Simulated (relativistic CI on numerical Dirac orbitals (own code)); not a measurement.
Relativistic CI calculation, with input and output: Pm³⁺

System: Pm³⁺.
Method: Dirac-Coulomb-Breit CI, KLI orbitals optimised for each configuration, model QED (radiative potential, 1s self-energy scaled to tabulated hydrogen-like ionisation energies), multiplet model of photoemission in the sudden approximation in a parametric crystal field (relativistic CI on numerical Dirac orbitals, in-house).

### The input
```
atom Pm  Z=61  charge=3  electrons=58
nucleus A=145  rms_radius_fm=4.9620
hamiltonian dirac-coulomb  breit=on  qed=on  c_scale=1
orbitals kli  potential=per-configuration
slater_scale 1
correlation none
mixing on
configurations
  [Xe] 4f4
  [Kr] 4d10 4f4 5s 5p6
end
photoemission 5s T=300 lorentz=1.05 gauss=0.6
crystal_field Oh B40=1790 B60=510
```

Hardware: 1 CPU thread, shared host.

The program writes its results to a structured record and prints no log; tables and figures of this report are taken from that record.

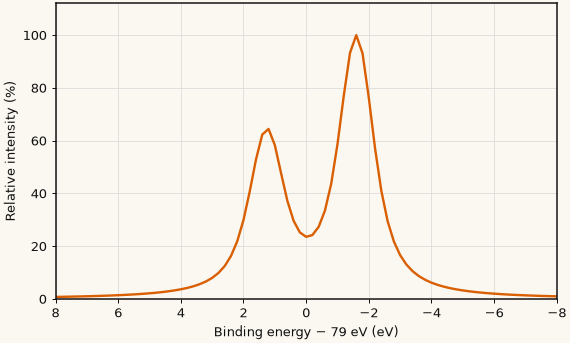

5s photoemission of Pm³⁺, [Xe] 4f⁴, in a field of Oh symmetry with B40 = 1,790, B60 = 510 cm⁻¹ (Wybourne parameters). Multiplet model: relativistic Dirac–Coulomb–Breit theory, one configuration a step, Slater integrals scaled by 1, 300 K, Voigt broadening (Lorentzian 1.05 eV, Gaussian 0.6 eV full widths), computed with a radial Dirac CI code. The main maxima lie at 77.4 eV (100) and 80.2 eV (64), heights in % of the largest; the centroid is at 78.5 eV. The ground state has S = 1.98.

### Key numbers

```tsv
quantity	value
outcome	converged
CPU time	3.2 s
```

### Remarks

To bear in mind: free-ion energies without screening by ligands, so binding energies differ from solids by tens of eV; the exchange splitting of an s hole is too large without intra-shell correlation.
